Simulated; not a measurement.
Input

```
crystal:
  periodic: [false, false, false]
  atoms:
    - {symbol: C, position_ang: [-1.510025, 0.349820, -2.151273]}
    - {symbol: Al, position_ang: [-0.922384, -0.233948, -0.395039]}
    - {symbol: Se, position_ang: [-1.838680, -0.829906, 1.647912]}
    - {symbol: Sn, position_ang: [0.835037, -0.912631, 1.471205]}
    - {symbol: H, position_ang: [-2.081569, 1.288165, -2.072399]}
    - {symbol: H, position_ang: [-0.658392, 0.518519, -2.827624]}
    - {symbol: H, position_ang: [-2.169676, -0.406217, -2.606086]}
    - {symbol: H, position_ang: [0.501877, 0.658917, 0.305644]}
    - {symbol: H, position_ang: [0.390476, -1.496091, -0.373115]}
basis:
  gaussian: {orbitals: def2-TZVPD}
total_charge: 0
magnetization: {spin_polarized: false}
hamiltonian: {xc: pbe0}
output: {forces: true, orbitals: {seedname: orbitals}}
```

Launched as:

```sh
dft run input.yaml --threads 2 --pin off --max-ram 4350MiB --events-out events.jsonl --progress --plain --runs-dir runs
```

Geometry: PBE0-D3(BJ)/def2-SVP; core potentials replace the inner electrons of Sn.

Level of theory: isolated molecule in a Gaussian basis; Kohn-Sham density functional theory, functional PBE0.

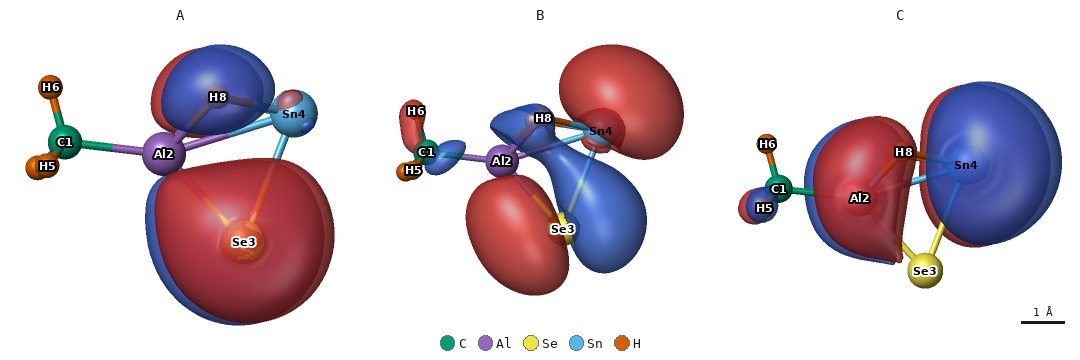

CH$_{5}$AlSeSn. Three frontier orbitals at ±0.06 Å⁻³ᐟ² (red and blue are the two phases), in no order.

Q: Which picture is the HOMO−1, the HOMO and the LUMO?

A: B is the HOMO−1 (−7.00 eV). By Hirshfeld shares it lies mainly on Se3 (about 50 %), Sn4 (about 35 %) and Al2 (about 10 %). A is the HOMO (−6.23 eV). Its weight (Hirshfeld) is mainly on Se3 (about 75 %) and Sn4 (about 5 %); largely a lone pair of Se3. C is the LUMO (−1.86 eV). Its weight (Hirshfeld) is mainly on Sn4 (about 65 %) and Al2 (about 15 %).

Q: What is the HOMO–LUMO gap?

A: 4.37 eV between the orbital energies.

The run behind this (9 atoms in its input) needed 20 s on 2 threads of Arm Neoverse V1. The host was shared with other jobs. The program was a development build.
